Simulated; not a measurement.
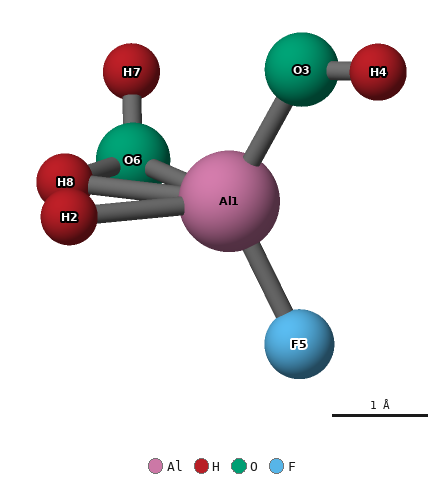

The starting structure (ball-and-stick view, seen at a tilt; atoms are numbered from 1 in the order of the input). Sticks mark near contacts. Bond lengths as drawn: Al–F 1.68 Å, Al–H 1.77 to 1.81 Å, Al–O 1.71 to 1.85 Å and H–O 0.97 to 1.26 Å.

AlH4O2F: molecular dynamics (part 1 of 4)

- system: AlH4O2F
- method: RKS PBE/def2-SVP

It belongs to a series of runs on one base structure; here: dynamics from the highest image of the converged band. Figures and captions count atoms from 1; the log counts them from 0 in places.

## What the program printed
```
Engine: dft, aarch64-unknown-linux-gnu
Functional definition: PBE
  parameter kappa = 0.804
  parameter beta = 0.06672455060314922
  exchange = pbe_x(kappa = kappa, mu = beta*pi^2/3)
  correlation = pbe_c(beta = beta)
859 factors; their error is unknown
mean field evaluation 1: about -13446.5445 eV, gradient 8.3e1 eV
mean field evaluation 2: about -13391.1653 eV, gradient 1.8e2 eV
mean field evaluation 4: about -13457.7766 eV, gradient 1.7e1 eV
mean field evaluation 8: about -13458.2449 eV, gradient 4.1e-2 eV
mean field evaluation 16: about -13458.2059 eV, gradient 6.3e-5 eV
mean field -13458.20588764 eV, -494.5799440713 hartree, gradient 6.3e-5 eV, S^2 0.000000; 0 other end points of the search recorded, 0 dependent functions left out
the calculation of the forces begins
reference -13458.20592659 eV, -494.5799455025 hartree; 21, 21 occupied and 59, 59 virtual orbitals, 859 factors
md step     0: t =     0.00 fs  T =   300.0 K  F+E_penalty+E_count = -13458.20588764 eV  E_kin = 0.232668 eV  conserved = -13457.97321965 eV  (25 SCF iters)
these checks for a lower state are left out or cut short: starts, cluster_reference, orbital_swaps, neighbouring_geometries, increment
859 factors; their error is unknown
mean field -13458.19427018 eV, -494.5795171374 hartree, gradient 7.5e-6 eV, S^2 0.000000; 0 other end points of the search recorded, 0 dependent functions left out
the calculation of the forces begins
reference -13458.19430911 eV, -494.5795185681 hartree; 21, 21 occupied and 59, 59 virtual orbitals, 859 factors
md step     1: t =     0.50 fs  T =   285.4 K  F+E_penalty+E_count = -13458.19427018 eV  E_kin = 0.221339 eV  conserved = -13457.97293069 eV  (28 SCF iters)
[... from here on the SCF iterations and repeated set-up lines of each step are left out, up to the last step ...]
md step     2: t =     1.00 fs  T =   249.4 K  F+E_penalty+E_count = -13458.16541858 eV  E_kin = 0.193449 eV  conserved = -13457.97196942 eV  (28 SCF iters)
md step     3: t =     1.50 fs  T =   210.9 K  F+E_penalty+E_count = -13458.13439614 eV  E_kin = 0.163561 eV  conserved = -13457.97083500 eV  (27 SCF iters)
md step     4: t =     2.00 fs  T =   191.1 K  F+E_penalty+E_count = -13458.11852543 eV  E_kin = 0.148234 eV  conserved = -13457.97029143 eV  (28 SCF iters)
md step     5: t =     2.50 fs  T =   200.3 K  F+E_penalty+E_count = -13458.12608843 eV  E_kin = 0.155374 eV  conserved = -13457.97071459 eV  (28 SCF iters)
md step     6: t =     3.00 fs  T =   231.0 K  F+E_penalty+E_count = -13458.15086069 eV  E_kin = 0.179138 eV  conserved = -13457.97172280 eV  (28 SCF iters)
md step     7: t =     3.50 fs  T =   264.3 K  F+E_penalty+E_count = -13458.17754660 eV  E_kin = 0.204942 eV  conserved = -13457.97260422 eV  (28 SCF iters)
md step     8: t =     4.00 fs  T =   282.8 K  F+E_penalty+E_count = -13458.19228519 eV  E_kin = 0.219346 eV  conserved = -13457.97293926 eV  (28 SCF iters)
md step     9: t =     4.50 fs  T =   279.3 K  F+E_penalty+E_count = -13458.18934963 eV  E_kin = 0.216618 eV  conserved = -13457.97273202 eV  (28 SCF iters)
md step    10: t =     5.00 fs  T =   257.1 K  F+E_penalty+E_count = -13458.17160520 eV  E_kin = 0.199423 eV  conserved = -13457.97218243 eV  (28 SCF iters)
md step    11: t =     5.50 fs  T =   227.1 K  F+E_penalty+E_count = -13458.14763460 eV  E_kin = 0.176130 eV  conserved = -13457.97150410 eV  (28 SCF iters)
md step    12: t =     6.00 fs  T =   202.9 K  F+E_penalty+E_count = -13458.12825415 eV  E_kin = 0.157349 eV  conserved = -13457.97090545 eV  (28 SCF iters)
md step    13: t =     6.50 fs  T =   196.5 K  F+E_penalty+E_count = -13458.12299219 eV  E_kin = 0.152382 eV  conserved = -13457.97060974 eV  (28 SCF iters)
md step    14: t =     7.00 fs  T =   213.7 K  F+E_penalty+E_count = -13458.13649382 eV  E_kin = 0.165703 eV  conserved = -13457.97079055 eV  (28 SCF iters)
md step    15: t =     7.50 fs  T =   250.7 K  F+E_penalty+E_count = -13458.16589647 eV  E_kin = 0.194448 eV  conserved = -13457.97144805 eV  (28 SCF iters)
md step    16: t =     8.00 fs  T =   294.8 K  F+E_penalty+E_count = -13458.20097949 eV  E_kin = 0.228632 eV  conserved = -13457.97234787 eV  (29 SCF iters)
md step    17: t =     8.50 fs  T =   328.6 K  F+E_penalty+E_count = -13458.22792596 eV  E_kin = 0.254837 eV  conserved = -13457.97308870 eV  (26 SCF iters)
md step    18: t =     9.00 fs  T =   338.3 K  F+E_penalty+E_count = -13458.23561997 eV  E_kin = 0.262361 eV  conserved = -13457.97325934 eV  (29 SCF iters)
md step    19: t =     9.50 fs  T =   321.4 K  F+E_penalty+E_count = -13458.22193313 eV  E_kin = 0.249272 eV  conserved = -13457.97266127 eV  (28 SCF iters)
md step    20: t =    10.00 fs  T =   290.0 K  F+E_penalty+E_count = -13458.19644792 eV  E_kin = 0.224894 eV  conserved = -13457.97155398 eV  (27 SCF iters)
md step    21: t =    10.50 fs  T =   265.0 K  F+E_penalty+E_count = -13458.17615336 eV  E_kin = 0.205504 eV  conserved = -13457.97064962 eV  (27 SCF iters)
md step    22: t =    11.00 fs  T =   263.2 K  F+E_penalty+E_count = -13458.17474454 eV  E_kin = 0.204159 eV  conserved = -13457.97058505 eV  (27 SCF iters)
md step    23: t =    11.50 fs  T =   286.3 K  F+E_penalty+E_count = -13458.19332318 eV  E_kin = 0.222011 eV  conserved = -13457.97131210 eV  (27 SCF iters)
md step    24: t =    12.00 fs  T =   320.8 K  F+E_penalty+E_count = -13458.22097696 eV  E_kin = 0.248779 eV  conserved = -13457.97219826 eV  (27 SCF iters)
md step    25: t =    12.50 fs  T =   349.7 K  F+E_penalty+E_count = -13458.24390194 eV  E_kin = 0.271218 eV  conserved = -13457.97268411 eV  (27 SCF iters)
md step    26: t =    13.00 fs  T =   362.7 K  F+E_penalty+E_count = -13458.25393418 eV  E_kin = 0.281283 eV  conserved = -13457.97265115 eV  (27 SCF iters)
md step    27: t =    13.50 fs  T =   359.2 K  F+E_penalty+E_count = -13458.25087449 eV  E_kin = 0.278596 eV  conserved = -13457.97227808 eV  (27 SCF iters)
md step    28: t =    14.00 fs  T =   346.1 K  F+E_penalty+E_count = -13458.24016304 eV  E_kin = 0.268386 eV  conserved = -13457.97177723 eV  (27 SCF iters)
md step    29: t =    14.50 fs  T =   333.1 K  F+E_penalty+E_count = -13458.22962670 eV  E_kin = 0.258334 eV  conserved = -13457.97129225 eV  (27 SCF iters)
md step    30: t =    15.00 fs  T =   330.2 K  F+E_penalty+E_count = -13458.22700786 eV  E_kin = 0.256070 eV  conserved = -13457.97093797 eV  (27 SCF iters)
md step    31: t =    15.50 fs  T =   344.3 K  F+E_penalty+E_count = -13458.23791438 eV  E_kin = 0.267062 eV  conserved = -13457.97085231 eV  (27 SCF iters)
md step    32: t =    16.00 fs  T =   377.1 K  F+E_penalty+E_count = -13458.26359899 eV  E_kin = 0.292443 eV  conserved = -13457.97115614 eV  (27 SCF iters)
md step    33: t =    16.50 fs  T =   422.1 K  F+E_penalty+E_count = -13458.29923275 eV  E_kin = 0.327402 eV  conserved = -13457.97183036 eV  (27 SCF iters)
md step    34: t =    17.00 fs  T =   466.5 K  F+E_penalty+E_count = -13458.33443756 eV  E_kin = 0.361810 eV  conserved = -13457.97262747 eV  (27 SCF iters)
md step    35: t =    17.50 fs  T =   495.3 K  F+E_penalty+E_count = -13458.35725799 eV  E_kin = 0.384128 eV  conserved = -13457.97313039 eV  (27 SCF iters)
md step    36: t =    18.00 fs  T =   499.7 K  F+E_penalty+E_count = -13458.36055141 eV  E_kin = 0.387580 eV  conserved = -13457.97297100 eV  (27 SCF iters)
md step    37: t =    18.50 fs  T =   483.8 K  F+E_penalty+E_count = -13458.34736796 eV  E_kin = 0.375235 eV  conserved = -13457.97213301 eV  (26 SCF iters)
md step    38: t =    19.00 fs  T =   463.8 K  F+E_penalty+E_count = -13458.33080739 eV  E_kin = 0.359685 eV  conserved = -13457.97112271 eV  (27 SCF iters)
md step    39: t =    19.50 fs  T =   458.4 K  F+E_penalty+E_count = -13458.32621903 eV  E_kin = 0.355542 eV  conserved = -13457.97067731 eV  (27 SCF iters)
md step    40: t =    20.00 fs  T =   476.1 K  F+E_penalty+E_count = -13458.34036923 eV  E_kin = 0.369274 eV  conserved = -13457.97109564 eV  (28 SCF iters)
md step    41: t =    20.50 fs  T =   509.4 K  F+E_penalty+E_count = -13458.36705586 eV  E_kin = 0.395096 eV  conserved = -13457.97195973 eV  (28 SCF iters)
md step    42: t =    21.00 fs  T =   542.1 K  F+E_penalty+E_count = -13458.39303521 eV  E_kin = 0.420418 eV  conserved = -13457.97261768 eV  (28 SCF iters)
md step    43: t =    21.50 fs  T =   560.7 K  F+E_penalty+E_count = -13458.40765117 eV  E_kin = 0.434892 eV  conserved = -13457.97275919 eV  (27 SCF iters)
md step    44: t =    22.00 fs  T =   561.4 K  F+E_penalty+E_count = -13458.40789813 eV  E_kin = 0.435418 eV  conserved = -13457.97248048 eV  (27 SCF iters)
md step    45: t =    22.50 fs  T =   548.6 K  F+E_penalty+E_count = -13458.39747066 eV  E_kin = 0.425450 eV  conserved = -13457.97202110 eV  (27 SCF iters)
md step    46: t =    23.00 fs  T =   530.9 K  F+E_penalty+E_count = -13458.38330997 eV  E_kin = 0.411750 eV  conserved = -13457.97155960 eV  (28 SCF iters)
md step    47: t =    23.50 fs  T =   517.7 K  F+E_penalty+E_count = -13458.37273098 eV  E_kin = 0.401545 eV  conserved = -13457.97118576 eV  (28 SCF iters)
md step    48: t =    24.00 fs  T =   516.8 K  F+E_penalty+E_count = -13458.37175416 eV  E_kin = 0.400783 eV  conserved = -13457.97097141 eV  (27 SCF iters)
md step    49: t =    24.50 fs  T =   532.2 K  F+E_penalty+E_count = -13458.38376564 eV  E_kin = 0.412744 eV  conserved = -13457.97102172 eV  (27 SCF iters)
md step    50: t =    25.00 fs  T =   562.8 K  F+E_penalty+E_count = -13458.40787139 eV  E_kin = 0.436447 eV  conserved = -13457.97142434 eV  (27 SCF iters)
md step    51: t =    25.50 fs  T =   600.4 K  F+E_penalty+E_count = -13458.43774307 eV  E_kin = 0.465626 eV  conserved = -13457.97211739 eV  (27 SCF iters)
md step    52: t =    26.00 fs  T =   631.8 K  F+E_penalty+E_count = -13458.46283403 eV  E_kin = 0.490026 eV  conserved = -13457.97280803 eV  (26 SCF iters)
md step    53: t =    26.50 fs  T =   644.6 K  F+E_penalty+E_count = -13458.47299557 eV  E_kin = 0.499922 eV  conserved = -13457.97307336 eV  (27 SCF iters)
md step    54: t =    27.00 fs  T =   634.6 K  F+E_penalty+E_count = -13458.46481863 eV  E_kin = 0.492176 eV  conserved = -13457.97264231 eV  (27 SCF iters)
md step    55: t =    27.50 fs  T =   610.8 K  F+E_penalty+E_count = -13458.44541475 eV  E_kin = 0.473717 eV  conserved = -13457.97169742 eV  (27 SCF iters)
md step    56: t =    28.00 fs  T =   591.1 K  F+E_penalty+E_count = -13458.42933245 eV  E_kin = 0.458447 eV  conserved = -13457.97088564 eV  (27 SCF iters)
md step    57: t =    28.50 fs  T =   590.6 K  F+E_penalty+E_count = -13458.42884729 eV  E_kin = 0.458019 eV  conserved = -13457.97082844 eV  (26 SCF iters)
md step    58: t =    29.00 fs  T =   610.4 K  F+E_penalty+E_count = -13458.44489533 eV  E_kin = 0.473370 eV  conserved = -13457.97152514 eV  (27 SCF iters)
md step    59: t =    29.50 fs  T =   637.7 K  F+E_penalty+E_count = -13458.46700133 eV  E_kin = 0.494613 eV  conserved = -13457.97238799 eV  (27 SCF iters)
md step    60: t =    30.00 fs  T =   656.2 K  F+E_penalty+E_count = -13458.48175203 eV  E_kin = 0.508901 eV  conserved = -13457.97285053 eV  (27 SCF iters)
md step    61: t =    30.50 fs  T =   655.8 K  F+E_penalty+E_count = -13458.48135785 eV  E_kin = 0.508583 eV  conserved = -13457.97277448 eV  (27 SCF iters)
md step    62: t =    31.00 fs  T =   636.8 K  F+E_penalty+E_count = -13458.46621181 eV  E_kin = 0.493858 eV  conserved = -13457.97235383 eV  (27 SCF iters)
md step    63: t =    31.50 fs  T =   606.7 K  F+E_penalty+E_count = -13458.44234645 eV  E_kin = 0.470504 eV  conserved = -13457.97184208 eV  (27 SCF iters)
md step    64: t =    32.00 fs  T =   575.4 K  F+E_penalty+E_count = -13458.41762875 eV  E_kin = 0.446228 eV  conserved = -13457.97140085 eV  (27 SCF iters)
md step    65: t =    32.50 fs  T =   551.8 K  F+E_penalty+E_count = -13458.39909385 eV  E_kin = 0.427993 eV  conserved = -13457.97110121 eV  (28 SCF iters)
md step    66: t =    33.00 fs  T =   542.3 K  F+E_penalty+E_count = -13458.39158189 eV  E_kin = 0.420588 eV  conserved = -13457.97099350 eV  (27 SCF iters)
md step    67: t =    33.50 fs  T =   548.8 K  F+E_penalty+E_count = -13458.39678673 eV  E_kin = 0.425640 eV  conserved = -13457.97114685 eV  (28 SCF iters)
md step    68: t =    34.00 fs  T =   568.1 K  F+E_penalty+E_count = -13458.41221469 eV  E_kin = 0.440613 eV  conserved = -13457.97160157 eV  (28 SCF iters)
md step    69: t =    34.50 fs  T =   591.2 K  F+E_penalty+E_count = -13458.43077979 eV  E_kin = 0.458521 eV  conserved = -13457.97225861 eV  (27 SCF iters)
md step    70: t =    35.00 fs  T =   605.7 K  F+E_penalty+E_count = -13458.44258527 eV  E_kin = 0.469765 eV  conserved = -13457.97282026 eV  (27 SCF iters)
md step    71: t =    35.50 fs  T =   601.7 K  F+E_penalty+E_count = -13458.43957518 eV  E_kin = 0.466671 eV  conserved = -13457.97290390 eV  (27 SCF iters)
md step    72: t =    36.00 fs  T =   578.8 K  F+E_penalty+E_count = -13458.42118973 eV  E_kin = 0.448863 eV  conserved = -13457.97232629 eV  (27 SCF iters)
md step    73: t =    36.50 fs  T =   548.5 K  F+E_penalty+E_count = -13458.39674650 eV  E_kin = 0.425371 eV  conserved = -13457.97137557 eV  (28 SCF iters)
md step    74: t =    37.00 fs  T =   528.7 K  F+E_penalty+E_count = -13458.38079706 eV  E_kin = 0.410067 eV  conserved = -13457.97072967 eV  (28 SCF iters)
md step    75: t =    37.50 fs  T =   531.4 K  F+E_penalty+E_count = -13458.38305696 eV  E_kin = 0.412161 eV  conserved = -13457.97089616 eV  (28 SCF iters)
md step    76: t =    38.00 fs  T =   553.6 K  F+E_penalty+E_count = -13458.40104432 eV  E_kin = 0.429334 eV  conserved = -13457.97171045 eV  (25 SCF iters)
md step    77: t =    38.50 fs  T =   580.1 K  F+E_penalty+E_count = -13458.42240080 eV  E_kin = 0.449866 eV  conserved = -13457.97253448 eV  (28 SCF iters)
md step    78: t =    39.00 fs  T =   594.8 K  F+E_penalty+E_count = -13458.43417613 eV  E_kin = 0.461297 eV  conserved = -13457.97287879 eV  (27 SCF iters)
md step    79: t =    39.50 fs  T =   590.1 K  F+E_penalty+E_count = -13458.43034890 eV  E_kin = 0.457651 eV  conserved = -13457.97269755 eV  (27 SCF iters)
md step    80: t =    40.00 fs  T =   568.3 K  F+E_penalty+E_count = -13458.41299562 eV  E_kin = 0.440772 eV  conserved = -13457.97222398 eV  (27 SCF iters)
md step    81: t =    40.50 fs  T =   538.1 K  F+E_penalty+E_count = -13458.38906691 eV  E_kin = 0.417359 eV  conserved = -13457.97170775 eV  (28 SCF iters)
md step    82: t =    41.00 fs  T =   509.7 K  F+E_penalty+E_count = -13458.36656232 eV  E_kin = 0.395267 eV  conserved = -13457.97129558 eV  (28 SCF iters)
md step    83: t =    41.50 fs  T =   491.3 K  F+E_penalty+E_count = -13458.35205722 eV  E_kin = 0.381006 eV  conserved = -13457.97105152 eV  (28 SCF iters)
md step    84: t =    42.00 fs  T =   488.0 K  F+E_penalty+E_count = -13458.34946117 eV  E_kin = 0.378436 eV  conserved = -13457.97102549 eV  (27 SCF iters)
md step    85: t =    42.50 fs  T =   500.1 K  F+E_penalty+E_count = -13458.35911836 eV  E_kin = 0.387840 eV  conserved = -13457.97127790 eV  (28 SCF iters)
md step    86: t =    43.00 fs  T =   522.4 K  F+E_penalty+E_count = -13458.37695642 eV  E_kin = 0.405141 eV  conserved = -13457.97181547 eV  (28 SCF iters)
md step    87: t =    43.50 fs  T =   544.3 K  F+E_penalty+E_count = -13458.39463964 eV  E_kin = 0.422159 eV  conserved = -13457.97248023 eV  (28 SCF iters)
md step    88: t =    44.00 fs  T =   553.6 K  F+E_penalty+E_count = -13458.40223695 eV  E_kin = 0.429313 eV  conserved = -13457.97292424 eV  (27 SCF iters)
md step    89: t =    44.50 fs  T =   542.6 K  F+E_penalty+E_count = -13458.39356107 eV  E_kin = 0.420780 eV  conserved = -13457.97278067 eV  (27 SCF iters)
md step    90: t =    45.00 fs  T =   515.1 K  F+E_penalty+E_count = -13458.37147329 eV  E_kin = 0.399487 eV  conserved = -13457.97198601 eV  (28 SCF iters)
md step    91: t =    45.50 fs  T =   486.6 K  F+E_penalty+E_count = -13458.34841497 eV  E_kin = 0.377417 eV  conserved = -13457.97099832 eV  (28 SCF iters)
md step    92: t =    46.00 fs  T =   475.5 K  F+E_penalty+E_count = -13458.33931104 eV  E_kin = 0.368752 eV  conserved = -13457.97055947 eV  (27 SCF iters)
md step    93: t =    46.50 fs  T =   489.5 K  F+E_penalty+E_count = -13458.35069155 eV  E_kin = 0.379660 eV  conserved = -13457.97103144 eV  (28 SCF iters)
md step    94: t =    47.00 fs  T =   520.2 K  F+E_penalty+E_count = -13458.37549051 eV  E_kin = 0.403466 eV  conserved = -13457.97202461 eV  (27 SCF iters)
md step    95: t =    47.50 fs  T =   549.0 K  F+E_penalty+E_count = -13458.39863248 eV  E_kin = 0.425817 eV  conserved = -13457.97281544 eV  (26 SCF iters)
md step    96: t =    48.00 fs  T =   560.4 K  F+E_penalty+E_count = -13458.40765414 eV  E_kin = 0.434659 eV  conserved = -13457.97299551 eV  (27 SCF iters)
md step    97: t =    48.50 fs  T =   549.9 K  F+E_penalty+E_count = -13458.39913559 eV  E_kin = 0.426500 eV  conserved = -13457.97263558 eV  (28 SCF iters)
md step    98: t =    49.00 fs  T =   523.6 K  F+E_penalty+E_count = -13458.37810876 eV  E_kin = 0.406075 eV  conserved = -13457.97203410 eV  (26 SCF iters)
md step    99: t =    49.50 fs  T =   492.9 K  F+E_penalty+E_count = -13458.35373563 eV  E_kin = 0.382276 eV  conserved = -13457.97145936 eV  (27 SCF iters)
md step   100: t =    50.00 fs  T =   469.4 K  F+E_penalty+E_count = -13458.33507991 eV  E_kin = 0.364013 eV  conserved = -13457.97106726 eV  (27 SCF iters)
md step   101: t =    50.50 fs  T =   461.0 K  F+E_penalty+E_count = -13458.32843962 eV  E_kin = 0.357503 eV  conserved = -13457.97093623 eV  (28 SCF iters)
md step   102: t =    51.00 fs  T =   470.4 K  F+E_penalty+E_count = -13458.33591661 eV  E_kin = 0.364802 eV  conserved = -13457.97111484 eV  (28 SCF iters)
md step   103: t =    51.50 fs  T =   493.9 K  F+E_penalty+E_count = -13458.35462445 eV  E_kin = 0.383013 eV  conserved = -13457.97161113 eV  (28 SCF iters)
md step   104: t =    52.00 fs  T =   521.4 K  F+E_penalty+E_count = -13458.37672700 eV  E_kin = 0.404407 eV  conserved = -13457.97232015 eV  (28 SCF iters)
md step   105: t =    52.50 fs  T =   539.4 K  F+E_penalty+E_count = -13458.39133368 eV  E_kin = 0.418374 eV  conserved = -13457.97295968 eV  (28 SCF iters)
md step   106: t =    53.00 fs  T =   536.2 K  F+E_penalty+E_count = -13458.38901912 eV  E_kin = 0.415887 eV  conserved = -13457.97313227 eV  (27 SCF iters)
md step   107: t =    53.50 fs  T =   509.6 K  F+E_penalty+E_count = -13458.36781003 eV  E_kin = 0.395235 eV  conserved = -13457.97257491 eV  (28 SCF iters)
md step   108: t =    54.00 fs  T =   471.0 K  F+E_penalty+E_count = -13458.33677579 eV  E_kin = 0.365285 eV  conserved = -13457.97149089 eV  (28 SCF iters)
md step   109: t =    54.50 fs  T =   440.9 K  F+E_penalty+E_count = -13458.31252140 eV  E_kin = 0.341916 eV  conserved = -13457.97060505 eV  (28 SCF iters)
md step   110: t =    55.00 fs  T =   435.4 K  F+E_penalty+E_count = -13458.30831263 eV  E_kin = 0.337689 eV  conserved = -13457.97062378 eV  (28 SCF iters)
md step   111: t =    55.50 fs  T =   454.3 K  F+E_penalty+E_count = -13458.32386610 eV  E_kin = 0.352347 eV  conserved = -13457.97151933 eV  (29 SCF iters)
md step   112: t =    56.00 fs  T =   481.2 K  F+E_penalty+E_count = -13458.34574391 eV  E_kin = 0.373186 eV  conserved = -13457.97255798 eV  (28 SCF iters)
```

Time and hardware: the PBE/def2-SVP dynamics run behind this (8 atoms in its input) took 5.9 min on one thread of Arm Neoverse V2, with a peak memory of 0.14 GiB. Command: `dft run input.yaml --threads 1 --pin off --max-ram 2048MiB --backend cpu --events-out ev --progress --plain --runs-dir out`. The host was shared, so the time is rough. The program was a development build.
